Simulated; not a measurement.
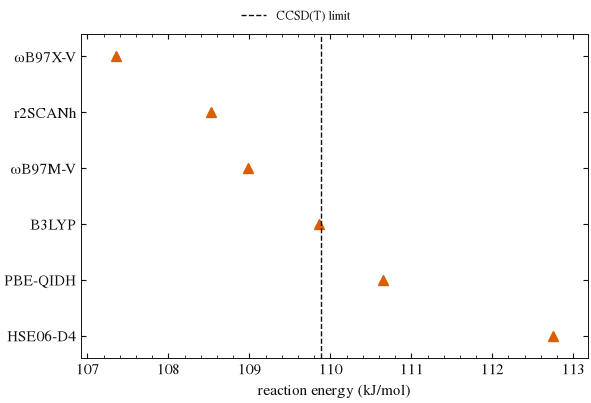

Electronic reaction energy of CH₅BOSi ([SiH3]B1CO1) + C₂H₈BN (BNCC) → CH₄B₂O (BB1CO1) + C₂H₉NSi (CCN[SiH3]) (SMILES in brackets) at several levels (functionals in def2-TZVPP unless a basis is named), isolated molecules at PBE0-D4 triple-zeta geometries, minima by their frequencies, no zero-point or thermal terms. The line is frozen-core CCSD(T) at the basis limit (MP2 extrapolated from triple and quadruple zeta, plus CCSD(T) less MP2 in a smaller set). PBE-QIDH holds a correlation term that converges slowly with the basis, so part of the distance to the limit is basis error. No dispersion term is added to r2SCANh, B3LYP and PBE-QIDH.

Question: What do zero-point energy and temperature add?

Answer: Zero-point change −6.5 kJ/mol; at 298.15 K and 1 bar the CCSD(T) limit plus thermal terms gives an enthalpy of reaction of 104.2 and a free energy of 103.4 kJ/mol (harmonic PBE0-D4 modes, ideal gas).

Question: What range do the values span, the line included?

Answer: From 107.4 kJ/mol (ωB97X-V) to 112.7 kJ/mol (HSE06-D4).

Note: one conformer of each flexible molecule.
